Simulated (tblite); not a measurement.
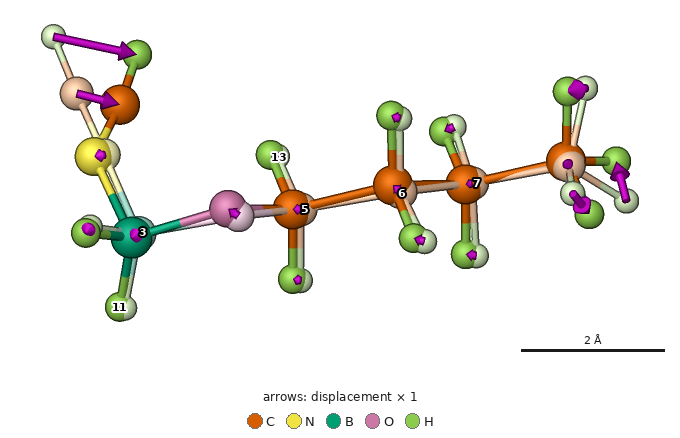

A relaxation of C5H12BNO. The starting structure is drawn faded, the final one solid; purple arrows show the displacements, at their true length. The two geometries are superimposed by the best rigid fit.

The picture is a ball-and-stick view, seen from a free direction.

All numbers below come from GFN2-xTB geometry optimisation, gas phase in tblite. 

Which element moves most?

Hydrogen: up to 1.21 Å, against 0.63 Å for carbon.

What happened in the run?

The atom that moves furthest after the best rigid fit is an H atom (1.21 Å). By element the largest moves are H 1.21 Å, C 0.63 Å, B 0.21 Å, O 0.18 Å, N 0.16 Å. Near-neighbour distances that change, for instance: B–N 1.495 → 1.589 Å, B–O 1.477 → 1.428 Å, C–H 1.135 → 1.092 Å, B–H 1.165 → 1.198 Å. Among the angles between lasting bonds that change: C–N–B 179.5° → 141.7°, N–B–H 110.9° → 100.4°, H–B–H 108.6° → 116.8°. Groups turn about C–C by about 35°. After 145 geometry steps the energy has fallen by 54.7 kJ/mol. Cost: 0.94 s on 1 thread of Arm Neoverse V1, with other jobs on the host.
